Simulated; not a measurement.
Nudged elastic band, with input and output: SiH2ClF

The run: nudged elastic band of SiH2ClF. Method and program: RKS BLYP-D4/def2-SVP.

It belongs to a series of runs on one base structure; here: band between the two ends. Figures and captions count atoms from 1; the log counts them from 0 in places.

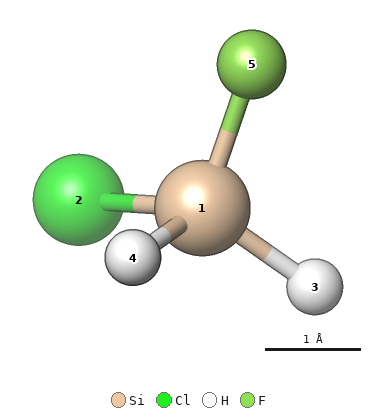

Figure 1. The structure as given in the input (ball-and-stick view, seen at a tilt; atoms are numbered from 1 in the order of the input).

### Input
```yaml
crystal:
  periodic: [false, false, false]
  atoms:
    - { symbol: Si, position_ang: [0.299901, 0.019022, 0.094234] }
    - { symbol: Cl, position_ang: [0.671769, -0.000298, 2.136021] }
    - { symbol: H, position_ang: [1.598782, -0.025191, -0.637627] }
    - { symbol: H, position_ang: [-0.523562, 1.216352, -0.24083] }
    - { symbol: F, position_ang: [-0.55629, -1.315884, -0.297097] }
basis:
  gaussian: { orbitals: def2-SVP }
hamiltonian:
  xc: blyp
  dispersion: d4
neb:
  order_check: false
  images: 7
  f_tol: 0.05
  max_iterations: 60
  final_atoms:
    - { symbol: Si, position_ang: [-0.32510408, 0.1926788, -0.83590877] }
    - { symbol: Cl, position_ang: [1.46972896, 0.20102613, 1.41350671] }
    - { symbol: H, position_ang: [2.48623415, -0.29896984, 0.76862392] }
    - { symbol: H, position_ang: [-1.13945422, 1.07572522, 0.16208053] }
    - { symbol: F, position_ang: [-1.00080481, -1.27645932, -0.45360139] }
  initial_path:
    images:
      - { positions_ang: [[0.299901, 0.019022, 0.094234], [0.671769, -0.000298, 2.136021], [1.598782, -0.025191, -0.637627], [-0.523562, 1.216352, -0.24083], [-0.55629, -1.315884, -0.297097]] }
      - { positions_ang: [[0.22490942, 0.01416586, 0.07068862], [0.82172592, 0.00014532, 2.0901197], [1.61305031, -0.01847475, -0.44883418], [-0.56500559, 1.20978088, -0.30217267], [-0.60408006, -1.3116163, -0.35510047]] }
      - { positions_ang: [[0.14991783, 0.00930972, 0.04714323], [0.97168284, 0.00058864, 2.04421841], [1.62731863, -0.01175851, -0.26004136], [-0.60644918, 1.20320976, -0.36351535], [-0.65187012, -1.3073486, -0.41310393]] }
      - { positions_ang: [[0.07492625, 0.00445358, 0.02359785], [1.12163976, 0.00103195, 1.99831711], [1.64158694, -0.00504226, -0.07124853], [-0.64789277, 1.19663864, -0.42485802], [-0.69966018, -1.30308091, -0.4711074]] }
      - { positions_ang: [[-6.534e-05, -0.00040256, 5.246e-05], [1.27159668, 0.00147527, 1.95241581], [1.65585525, 0.00167398, 0.11754429], [-0.68933636, 1.19006752, -0.4862007], [-0.74745023, -1.29881321, -0.52911086]] }
      - { positions_ang: [[-0.08132502, 0.04786778, -0.20893784], [1.32112975, 0.05136299, 1.81768854], [1.86344998, -0.07348697, 0.2803142], [-0.80186583, 1.16148194, -0.32413039], [-0.81078888, -1.29322474, -0.5102335]] }
      - { positions_ang: [[-0.16258471, 0.09613812, -0.41792815], [1.37066282, 0.1012507, 1.68296126], [2.0710447, -0.14864793, 0.4430841], [-0.91439529, 1.13289637, -0.16206009], [-0.87412752, -1.28763626, -0.49135613]] }
      - { positions_ang: [[-0.24384439, 0.14440846, -0.62691846], [1.42019589, 0.15113841, 1.54823398], [2.27863942, -0.22380888, 0.60585401], [-1.02692475, 1.1043108, 1.022e-05], [-0.93746617, -1.28204779, -0.47247876]] }
      - { positions_ang: [[-0.32510408, 0.1926788, -0.83590877], [1.46972896, 0.20102613, 1.41350671], [2.48623415, -0.29896984, 0.76862392], [-1.13945422, 1.07572522, 0.16208053], [-1.00080481, -1.27645932, -0.45360139]] }
```

Launch command:
```bash
dft run input.yaml --threads 1 --pin off --max-ram 2048MiB --backend cpu --events-out ev --progress --plain --runs-dir out
```

### Log
```
Engine: dft, aarch64-unknown-linux-gnu
Functional definition: BLYP
  parameter beta = 0.0042
  parameter a = 0.04918
  parameter b = 0.132
  parameter c = 0.2533
  parameter d = 0.349
  exchange = b88_x(beta = beta)
  correlation = lyp_c(a = a, b = b, c = c, d = d)
655 factors; their error is unknown
mean field evaluation 1: about -23141.3590 eV, gradient 3.3e1 eV
mean field evaluation 2: about -23135.3274 eV, gradient 7.2e1 eV
mean field evaluation 4: about -23143.2223 eV, gradient 1.8e0 eV
mean field evaluation 8: about -23143.2304 eV, gradient 2.7e-2 eV
mean field evaluation 16: about -23143.1785 eV, gradient 3.1e-5 eV
mean field -23143.17847737 eV, -850.4961220335 hartree, gradient 3.1e-5 eV, S^2 0.000000; 0 other end points of the search recorded, 0 dependent functions left out
the calculation of the forces begins
reference -23143.17874211 eV, -850.4961317624 hartree; 21, 21 occupied and 39, 39 virtual orbitals, 655 factors
655 factors; their error is unknown
mean field evaluation 32: about -23140.5712 eV, gradient 1.4e-5 eV
mean field -23140.57119616 eV, -850.4003062165 hartree, gradient 1.4e-5 eV, S^2 0.000000; 0 other end points of the search recorded, 0 dependent functions left out
[... from here on the field's lines of each further geometry are left out, up to the last ...]
NEB iter   1: max|band force component| = 7.573e0 eV/Å  barrier→ = 4.2745 eV  barrier← = 1.6626 eV  Δτ_max = 0.1955 Å  (218 SCF iters)
NEB iter   2: max|band force component| = 3.849e0 eV/Å  barrier→ = 3.1726 eV  barrier← = 0.5607 eV  Δτ_max = 0.1973 Å  (214 SCF iters)
NEB iter   3: max|band force component| = 1.934e0 eV/Å  barrier→ = 3.1828 eV  barrier← = 0.5709 eV  Δτ_max = 0.1883 Å  (211 SCF iters)
NEB iter   4: max|band force component| = 1.394e0 eV/Å  barrier→ = 2.8402 eV  barrier← = 0.2283 eV  Δτ_max = 0.1316 Å  (221 SCF iters)
NEB iter   5: max|band force component| = 2.629e0 eV/Å  barrier→ = 2.8353 eV  barrier← = 0.2234 eV  Δτ_max = 0.0608 Å  (208 SCF iters)
NEB iter   6: max|band force component| = 5.165e-1 eV/Å  barrier→ = 2.7820 eV  barrier← = 0.1701 eV  Δτ_max = 0.0596 Å  (191 SCF iters)
NEB iter   7: max|band force component| = 2.265e-1 eV/Å  barrier→ = 2.7574 eV  barrier← = 0.1455 eV  CI = image 4  Δτ_max = 0.0337 Å  (194 SCF iters)
NEB iter   8: max|band force component| = 1.029e-1 eV/Å  barrier→ = 2.7549 eV  barrier← = 0.1430 eV  CI = image 4  Δτ_max = 0.0125 Å  (188 SCF iters)
NEB iter   9: max|band force component| = 6.175e-2 eV/Å  barrier→ = 2.7542 eV  barrier← = 0.1423 eV  CI = image 4  Δτ_max = 0.0126 Å  (192 SCF iters)
the calculation of the forces begins
reference -23140.55127300 eV, -850.3995740537 hartree; 21, 21 occupied and 39, 39 virtual orbitals, 655 factors
655 factors; their error is unknown
mean field evaluation 704: about -23140.2594 eV, gradient 8.0e0 eV
mean field -23140.42092521 eV, -850.3947838608 hartree, gradient 1.6e-5 eV, S^2 0.000000; 1 other end points of the search recorded, 0 dependent functions left out
the calculation of the forces begins
reference -23140.42119554 eV, -850.3947937954 hartree; 21, 21 occupied and 39, 39 virtual orbitals, 655 factors
NEB iter  10: max|band force component| = 2.048e-2 eV/Å  barrier→ = 2.7541 eV  barrier← = 0.1422 eV  CI = image 4  Δτ_max = 0.0000 Å  (339 SCF iters)
```

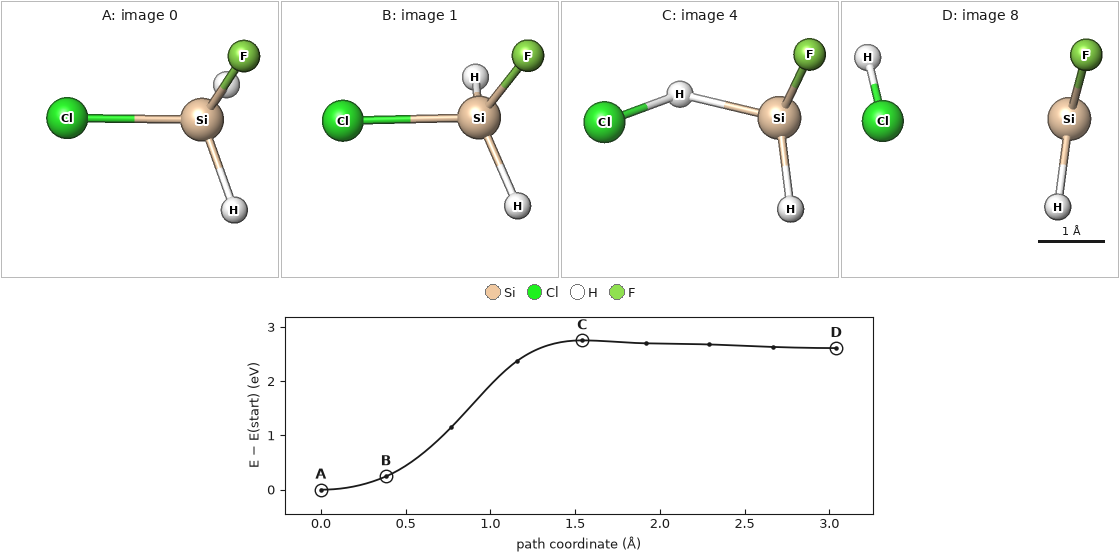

Figure 2. Images of the last band (counted from 0; ball-and-stick, seen at a tilt) above the energy along the path; the line is a cubic interpolation that uses the forces. The highest image is number 4, 2.754 eV above the start and 0.142 eV above the end (the climbing image); the end lies 2.612 eV above the start. The path is 3.04 Å long. The band converged in 10 iterations.

```
Total energy: -23140.61688989 eV, -850.4019854301 hartree
Atom 0 at     0.163553     0.013487    -0.539475 Å, force     0.001747     0.004238     0.001688 eV/Å
Atom 1 at     1.329515     0.094079     1.885489 Å, force     0.000226     0.000279     0.000339 eV/Å
Atom 2 at     1.598113    -0.078904     0.392099 Å, force     0.002044    -0.000099    -0.000118 eV/Å
Atom 3 at    -0.781365     1.167050    -0.226604 Å, force    -0.000296    -0.003776    -0.001295 eV/Å
Atom 4 at    -0.819216    -1.301711    -0.456808 Å, force    -0.003721    -0.000642    -0.000614 eV/Å
Dipole moment:     0.053928     0.176984    -0.297602 e Å
this run last wrote the band of iteration 10 to [file]
```

### The last band as extended XYZ (Å, eV, eV/Å)
```
5
Properties=species:S:1:pos:R:3:forces:R:3 image=0 energy=-23143.37075
Si    0.2999    0.0190    0.0942   -0.0040  -0.0028  -0.0143
Cl    0.6718   -0.0003    2.1360    0.0028   0.0037   0.0083
H     1.5988   -0.0252   -0.6376   -0.0035  -0.0022   0.0040
H    -0.5236    1.2164   -0.2408    0.0015   0.0016   0.0047
F    -0.5563   -1.3159   -0.2971    0.0033  -0.0004  -0.0026
5
Properties=species:S:1:pos:R:3:forces:R:3 image=1 energy=-23143.12436
Si    0.2524    0.0165    0.0561    0.1417   0.0129   0.4781
Cl    0.8564    0.0440    2.0589   -0.6258  -0.0941   0.2980
H     1.6576   -0.0656   -0.3885   -0.0604   0.0537  -1.0056
H    -0.6384    1.1788   -0.2623    0.2897   0.0084  -0.0070
F    -0.6374   -1.2796   -0.4096    0.2549   0.0191   0.2365
5
Properties=species:S:1:pos:R:3:forces:R:3 image=2 energy=-23142.21509
Si    0.2143    0.0139   -0.0753    0.1744  -0.0172   1.9679
Cl    1.0273    0.0728    1.9773   -1.2835  -0.0559   0.3225
H     1.6746   -0.0844   -0.1104    0.2994  -0.0444  -2.2090
H    -0.7154    1.1760   -0.2645    0.3809  -0.0102  -0.2047
F    -0.7102   -1.2844   -0.4724    0.4287   0.1277   0.1233
5
Properties=species:S:1:pos:R:3:forces:R:3 image=3 energy=-23141.00075
Si    0.1938    0.0156   -0.3036    0.1488  -0.0178   1.3946
Cl    1.1765    0.0857    1.9392   -0.8261   0.0167   0.2637
H     1.6403   -0.0861    0.1465    0.2601  -0.0764  -1.5021
H    -0.7533    1.1783   -0.2481    0.1878   0.0666  -0.1501
F    -0.7669   -1.2995   -0.4794    0.2294   0.0109  -0.0062
5
Properties=species:S:1:pos:R:3:forces:R:3 image=4 energy=-23140.61662
Si    0.1636    0.0135   -0.5395    0.0017   0.0042   0.0017
Cl    1.3295    0.0941    1.8855    0.0002   0.0003   0.0003
H     1.5981   -0.0789    0.3921    0.0020  -0.0001  -0.0001
H    -0.7814    1.1670   -0.2266   -0.0003  -0.0038  -0.0013
F    -0.8192   -1.3017   -0.4568   -0.0037  -0.0006  -0.0006
5
Properties=species:S:1:pos:R:3:forces:R:3 image=5 energy=-23140.67061
Si    0.0367    0.0240   -0.6944   -0.0122   0.0045  -0.0289
Cl    1.5289    0.0923    1.8581    0.0248   0.0012  -0.0076
H     1.7654   -0.0675    0.5384    0.0295  -0.0001   0.0487
H    -0.9054    1.1365   -0.1817   -0.0195  -0.0033  -0.0042
F    -0.9350   -1.2913   -0.4657   -0.0227  -0.0024  -0.0080
5
Properties=species:S:1:pos:R:3:forces:R:3 image=6 energy=-23140.69173
Si   -0.0990    0.0606   -0.7556   -0.0306   0.0039  -0.0145
Cl    1.5300    0.0725    1.7603   -0.0160   0.0024  -0.0106
H     2.0878   -0.0821    0.5840    0.0773  -0.0061   0.0285
H    -1.0115    1.1265   -0.0869   -0.0162  -0.0066  -0.0020
F    -1.0167   -1.2835   -0.4471   -0.0145   0.0063  -0.0013
5
Properties=species:S:1:pos:R:3:forces:R:3 image=7 energy=-23140.73768
Si   -0.2189    0.1146   -0.7933   -0.0290   0.0079  -0.0165
Cl    1.4797    0.0685    1.5921   -0.0304   0.0107  -0.0413
H     2.3711   -0.1302    0.6640    0.0854  -0.0178   0.0447
H    -1.0868    1.1156    0.0262   -0.0184  -0.0021   0.0107
F    -1.0545   -1.2745   -0.4342   -0.0077   0.0013   0.0024
5
Properties=species:S:1:pos:R:3:forces:R:3 image=8 energy=-23140.75887
Si   -0.3251    0.1927   -0.8359    0.0016   0.0192  -0.0003
Cl    1.4697    0.2010    1.4135    0.0067   0.0005  -0.0026
H     2.4862   -0.2990    0.7686   -0.0026  -0.0009   0.0044
H    -1.1395    1.0757    0.1621    0.0009  -0.0058  -0.0047
F    -1.0008   -1.2765   -0.4536   -0.0066  -0.0130   0.0032
```

### Key numbers

- outcome: converged
- highest image above the start: 2.754 eV
- highest image above the end: 0.142 eV
- hardware: 1 thread of Arm Neoverse V2, 24 GiB of memory available, shared host
- wall time: 73 s
- peak memory: 0.1 GiB

Whether the highest image is a saddle point, and of what order, was not checked.
